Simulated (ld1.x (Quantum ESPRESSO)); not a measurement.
# Pseudopotential generation for Ho: PAW, LDA (PW92)

Aim: build the potential from the settings below, then test how well it stands in for the atom: other configurations, scattering, ghost states and the plane-wave cutoff that it needs.

Program: ld1.x (Quantum ESPRESSO) 7.5. Reference atom: LDA (PW92), scalar-relativistic, spherical and spin-unpolarised. All values are calculated.

**1. Starting point**

The settings as typed:

- element: holmium (Ho, Z = 67)
- type: PAW
- frozen core: [Kr]
- valence charge: 31
- reference configuration: 4d10 4f11 5s2 5p6 5d0 6s1.5 6p0.5
- partial waves: 5s (bound): rcut 2.00, rcutus 2.35 bohr; 6s (bound): rcut 2.00, rcutus 2.35 bohr; 5p (bound): rcut 2.05, rcutus 2.85 bohr; 6p (bound): rcut 2.05, rcutus 2.85 bohr; 4d (bound): rcut 0.90, rcutus 1.00 bohr; 5d (bound, empty): rcut 0.90, rcutus 1.00 bohr; 4f (bound): rcut 1.05, rcutus 1.25 bohr; 4f channel at 0.75 Ry: rcut 1.05, rcutus 1.25 bohr
- local potential: all-electron potential smoothed inside 1.05 bohr (lloc = -1)
- core correction: Bessel-smoothed model core inside 0.95 bohr
- augmentation charge: PSQ, inside the norm-conserving radii

The nodes and maxima of the atom's own shells, from an earlier all-electron run, set the scale for the radii.

All-electron outer shells of the reference configuration (LDA (PW92), scalar-relativistic, ld1.x):

```json
{"shell": "4s", "level (eV)": "-409.28", "outermost node (bohr)": "0.27", "outermost maximum (bohr)": "0.48"}
{"shell": "4p", "level (eV)": "-303.13", "outermost node (bohr)": "0.27", "outermost maximum (bohr)": "0.51"}
{"shell": "4d", "level (eV)": "-159.77", "outermost node (bohr)": "0.25", "outermost maximum (bohr)": "0.52"}
{"shell": "5s", "level (eV)": "-51.32", "outermost node (bohr)": "0.62", "outermost maximum (bohr)": "1.13"}
{"shell": "5p", "level (eV)": "-26.79", "outermost node (bohr)": "0.66", "outermost maximum (bohr)": "1.29"}
{"shell": "6s", "level (eV)": "-4.39", "outermost node (bohr)": "1.54", "outermost maximum (bohr)": "3.30"}
{"shell": "4f", "level (eV)": "-4.13", "outermost node (bohr)": "–", "outermost maximum (bohr)": "0.52"}
{"shell": "5d", "level (eV)": "-1.77", "outermost node (bohr)": "0.75", "outermost maximum (bohr)": "2.08"}
{"shell": "6p", "level (eV)": "-1.56", "outermost node (bohr)": "1.89", "outermost maximum (bohr)": "4.69"}
```

**2. The generation run**

Ho.in

```
 &input
   title='Ho', zed=67., rel=1, dft='PW', iswitch=3,
   config='[Xe] 4f11 5d0 6s1.5 6p0.5',
   nld=4, rlderiv=3.10, eminld=-14.0, emaxld=5.0, deld=0.04
 /
 &inputp
   pseudotype=3, lpaw=.true., tm=.true., lloc=-1, rcloc=1.05,
   nlcc=.true., new_core_ps=.true., rcore=0.95,
   which_augfun='PSQ', rmatch_augfun_nc=.true.,
   file_pseudopw='Ho.UPF', file_wfcaegen='ae.wfc', file_wfcncgen='nc.wfc', file_beta='beta', file_chi='chi', file_wfcusgen='us.wfc'
 /
8
5S  1  0   2.00   0.00  2.00  2.35  0.0
6S  2  0   1.50   0.00  2.00  2.35  0.0
5P  2  1   6.00   0.00  2.05  2.85  0.0
6P  3  1   0.50   0.00  2.05  2.85  0.0
4D  3  2  10.00   0.00  0.90  1.00  0.0
5D  4  2   0.00   0.00  0.90  1.00  0.0
4F  4  3  11.00   0.00  1.05  1.25  0.0
4F  4  3   0.00   0.75  1.05  1.25  0.0
 &test
   configts(1)='4d10 4f11 5s2 5p6 5d0 6s1.5 6p0.5'
 /
```

Launch:

```bash
$ ld1.x < Ho.in > Ho.out
```

What the program wrote to Ho.out (without the banner and most projector matrices):

```text
     Program LD1 v.7.5
     --------------------------- All-electron run ----------------------------

     Ho
     scalar relativistic calculation

     atomic number is 67.00
     dft =PW   lsd =0 sic =0 latt =0  beta=0.20 tr2=1.0E-14
     Exchange-correlation= PW
                           (   1   4   0   0   0   0   0)
     mesh =1265 r(mesh) =  99.01857 a.u. xmin = -7.00 dx = 0.01250
     1 Ry =  13.60569312 eV, c = 137.03599908

     n l     nl                  e(Ry)          e(Ha)          e(eV)
     1 0     1S 1( 2.00)     -4075.5859     -2037.7930    -55451.1716
     2 0     2S 1( 2.00)      -681.8329      -340.9164     -9276.8086
     2 1     2P 1( 6.00)      -604.2854      -302.1427     -8221.7219
     3 0     3S 1( 2.00)      -152.2856       -76.1428     -2071.9517
     3 1     3P 1( 6.00)      -128.5911       -64.2956     -1749.5711
     4 0     4S 1( 2.00)       -30.0814       -15.0407      -409.2788
     4 1     4P 1( 6.00)       -22.2800       -11.1400      -303.1349
     3 2     3D 1(10.00)       -98.4720       -49.2360     -1339.7803
     5 0     5S 1( 2.00)        -3.7721        -1.8860       -51.3219
     5 1     5P 1( 6.00)        -1.9687        -0.9843       -26.7853
     4 2     4D 1(10.00)       -11.7428        -5.8714      -159.7690
     4 3     4F 1(11.00)        -0.3032        -0.1516        -4.1256
     5 2     5D 1( 0.00)        -0.1299        -0.0650        -1.7675
     6 0     6S 1( 1.50)        -0.3230        -0.1615        -4.3943
     6 1     6P 1( 0.50)        -0.1143        -0.0571        -1.5548

     final scf error:  7.9E-15 reached in  26 iterations

     Etot =  -25216.436135 Ry,  -12608.218067 Ha, -343087.091707 eV

     Ekin =   27267.642340 Ry,   13633.821170 Ha,  370995.173871 eV
     Encl =  -61811.815775 Ry,  -30905.907887 Ha, -840992.596807 eV
     Eh   =    9852.008643 Ry,    4926.004321 Ha,  134043.406237 eV
     Exc  =    -524.271343 Ry,    -262.135672 Ha,   -7133.075008 eV

     normalization and overlap integrals

     s(1S/1S) =  1.000000  <r> =   0.0208  <r2> =    0.0006  r(max) =   0.0132
     s(2S/2S) =  1.000000  <r> =   0.0881  <r2> =    0.0092  r(max) =   0.0749
     s(2P/2P) =  1.000000  <r> =   0.0781  <r2> =    0.0074  r(max) =   0.0605
     s(3S/3S) =  1.000000  <r> =   0.2301  <r2> =    0.0605  r(max) =   0.2113
     s(3P/3P) =  1.000000  <r> =   0.2290  <r2> =    0.0608  r(max) =   0.2086
     s(4S/4S) =  1.000000  <r> =   0.5191  <r2> =    0.3043  r(max) =   0.4821
     s(4P/4P) =  1.000000  <r> =   0.5504  <r2> =    0.3449  r(max) =   0.5068
     s(3D/3D) =  1.000000  <r> =   0.2079  <r2> =    0.0508  r(max) =   0.1687
     s(5S/5S) =  1.000000  <r> =   1.2759  <r2> =    1.8359  r(max) =   1.1278
     s(5P/5P) =  1.000000  <r> =   1.5216  <r2> =    2.6441  r(max) =   1.2941
     s(4D/4D) =  1.000000  <r> =   0.5967  <r2> =    0.4137  r(max) =   0.5196
     s(4F/4F) =  1.000000  <r> =   0.8538  <r2> =    1.0205  r(max) =   0.5196
     s(5D/5D) =  1.000000  <r> =   3.2932  <r2> =   13.9028  r(max) =   2.0809
     s(6S/6S) =  1.000000  <r> =   3.9541  <r2> =   17.8399  r(max) =   3.3046
     s(6P/6P) =  1.000000  <r> =   5.7093  <r2> =   37.5997  r(max) =   4.6894

     ------------------------ End of All-electron run ------------------------

     --------------------- Generating PAW atomic setup --------------------

      Generating local potential from pseudized AE potential:
      Matching radius rcloc =   1.0500

      Local pseudo, rcloc= 1.046 Estimated cut-off energy=    22.71 Ry

      Computing core charge for nlcc:

       r > 0.96 : true rho core
      Core charge pseudized with two Bessel functions
      Integrated core pseudo-charge :   7.43
      Wfc-us  5S rcutus= 2.329  Estimated cut-off energy=    10.46 Ry
      Wfc-us  6S rcutus= 2.329  Estimated cut-off energy=    21.35 Ry
      Wfc-us  5P rcutus= 2.844  Estimated cut-off energy=    10.81 Ry
      Wfc-us  6P rcutus= 2.844  Estimated cut-off energy=    20.34 Ry
      Wfc-us  4D rcutus= 0.995  Estimated cut-off energy=   123.59 Ry
      Wfc-us  5D rcutus= 0.995  Estimated cut-off energy=   217.32 Ry
      Wfc-us  4F rcutus= 1.246  Estimated cut-off energy=   102.04 Ry
      Wfc-us  4F rcutus= 1.246  Estimated cut-off energy=   122.21 Ry

     Required augmentation: PSQ   radius:    2.850000

     Q pseudized with Bessel functions
     Expected ecutrho=     591.8783 due to l1=  2   l2=  3

     Estimated PAW energy =-1446.457943 Ryd

     The PAW screened D coefficients
    11.08106     9.56933     0.00000     0.00000     0.00000     0.00000
     0.00000     0.00000
     9.56933     7.16115     0.00000     0.00000     0.00000     0.00000
     0.00000     0.00000
     0.00000     0.00000    -0.13486     1.65311     0.00000     0.00000
     0.00000     0.00000
     0.00000     0.00000     1.65311     1.79847     0.00000     0.00000
     0.00000     0.00000
     0.00000     0.00000     0.00000     0.00000   -10.28977    -1.09082
     0.00000     0.00000
     0.00000     0.00000     0.00000     0.00000    -1.09082    -1.56193
     0.00000     0.00000
     0.00000     0.00000     0.00000     0.00000     0.00000     0.00000
    -2.06906    -1.02487
     0.00000     0.00000     0.00000     0.00000     0.00000     0.00000
    -1.02487    -0.48994

     The PAW descreened D coefficients (US)
    -8.64113     5.63309     0.00000     0.00000     0.00000     0.00000
     0.00000     0.00000
     5.63309    -1.47391     0.00000     0.00000     0.00000     0.00000
     0.00000     0.00000
     0.00000     0.00000     4.04748     1.43630     0.00000     0.00000
     0.00000     0.00000
     0.00000     0.00000     1.43630   -12.65741     0.00000     0.00000
     0.00000     0.00000
     0.00000     0.00000     0.00000     0.00000    15.14399    -2.38150
     0.00000     0.00000
     0.00000     0.00000     0.00000     0.00000    -2.38150    -5.24229
     0.00000     0.00000
     0.00000     0.00000     0.00000     0.00000     0.00000     0.00000
    17.18451    11.09524
     0.00000     0.00000     0.00000     0.00000     0.00000     0.00000
    11.09524     6.99307

     ------------------- End of pseudopotential generation -------------------

     [... the all-electron block is printed once more ...]


     Computing logarithmic derivative in   3.08508
     Computing logarithmic derivative in   3.08508
     Computing the partial wave expansion
     R is outside the sphere for l=    0 j= 0.00
     R is outside the sphere for l=    0 j= 0.00
     R is outside the sphere for l=    1 j= 0.00
     R is outside the sphere for l=    1 j= 0.00
     R is outside the sphere for l=    2 j= 0.00
     R is outside the sphere for l=    2 j= 0.00
     R is outside the sphere for l=    3 j= 0.00
     R is outside the sphere for l=    3 j= 0.00

     ---------------------- Testing the pseudopotential ----------------------

     Ho
     scalar relativistic calculation

     atomic number is 67.00   valence charge is 31.00
     dft = SLA  PW   NOGX NOGC   lsd =0 sic =0 latt =0  beta=0.20 tr2=1.0E-14
     mesh =1265 r(mesh) =  99.01857 xmin = -7.00 dx = 0.01250

     n l     nl             e AE (Ry)        e PS (Ry)    De AE-PS (Ry)
     3 2     4D   1(10.00)      -11.74281      -11.74303        0.00022
     4 3     4F   1(11.00)       -0.30323       -0.30347        0.00024
     1 0     5S   1( 2.00)       -3.77209       -3.77234        0.00025
     2 1     5P   1( 6.00)       -1.96868       -1.96891        0.00022
     4 2     5D   1( 0.00)       -0.12991       -0.12997        0.00006
     2 0     6S   1( 1.50)       -0.32298       -0.32305        0.00007
     3 1     6P   1( 0.50)       -0.11427       -0.11432        0.00004

     eps = 7.9E-16  iter = 19

     Etot =  -25216.436135 Ry,  -12608.218067 Ha, -343087.091707 eV
     Etotps = -1446.457998 Ry,    -723.228999 Ha,  -19680.063635 eV

     Ekin =    1430.688358 Ry,     715.344179 Ha,   19465.506759 eV
     Encl =   -3247.267373 Ry,   -1623.633686 Ha,  -44181.323359 eV
     Ehrt =     894.392160 Ry,     447.196080 Ha,   12168.825259 eV
     Ecxc =    -524.271144 Ry,    -262.135572 Ha,   -7133.072295 eV
     (Ecc =     -18.213098 Ry,      -9.106549 Ha,    -247.801823 eV)

     ---------------------- End of pseudopotential test ----------------------
```

It took 3.5 s on 1 thread, shared host. This counts the later configuration tests of the new file too.

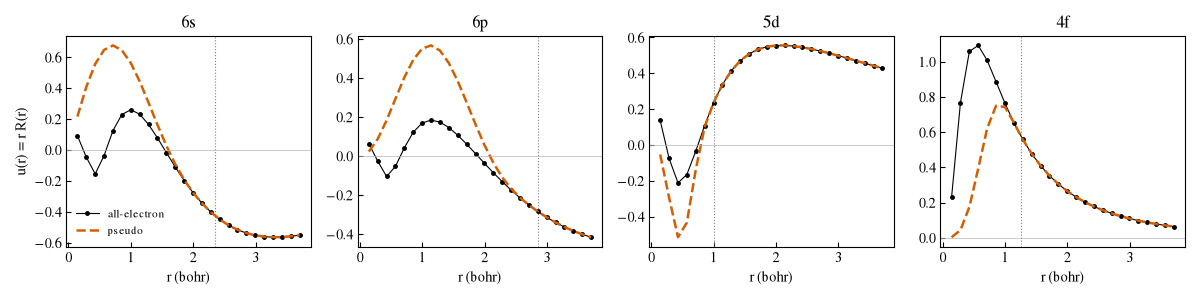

Bound waves of the atom and their pseudo partners (6s, 6p, 5d, 4f), with the matching radii dotted. The curves join 26 sampled radii, too few to resolve the innermost nodes.

(Continued in part 2 of 2.)
